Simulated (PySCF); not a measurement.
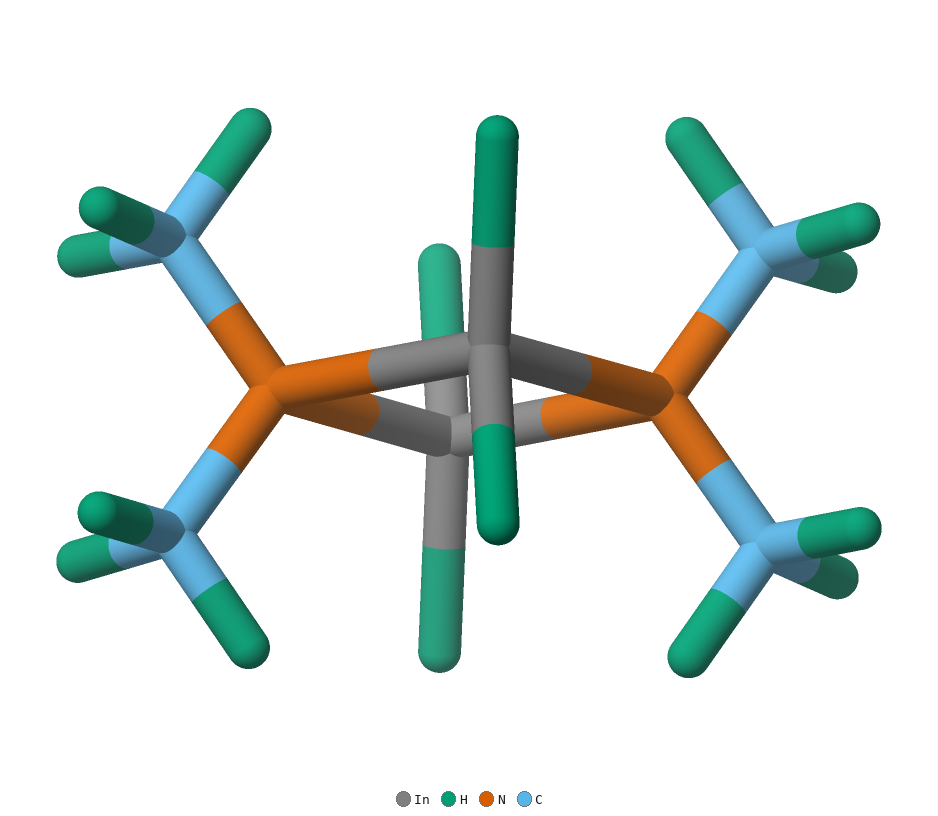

Computed geometry: PBE0-D3(BJ)/def2-SVP optimisation. No frequency run is at hand to confirm it as a minimum. Level of theory: PBE0/def2-SVPD, gas phase, core potentials on In (PySCF 2.14.0). Excitations: vertical, linear response.

Estimate the dipole moment.

0.01 D.

Estimate the LUMO energy (Kohn–Sham orbital).

−0.46 eV.

Estimate the brightest of the 10 lowest singlets.

6.16 eV.

Estimate the HOMO energy (Kohn–Sham orbital).

−6.87 eV.

Time and hardware: the TDDFT PBE0/def2-SVPD run behind this (24 atoms in its input) took 2.6 min of wall time on one thread of Arm Neoverse V1, with a peak memory of 1.5 GiB. The host was shared, so the time is rough.
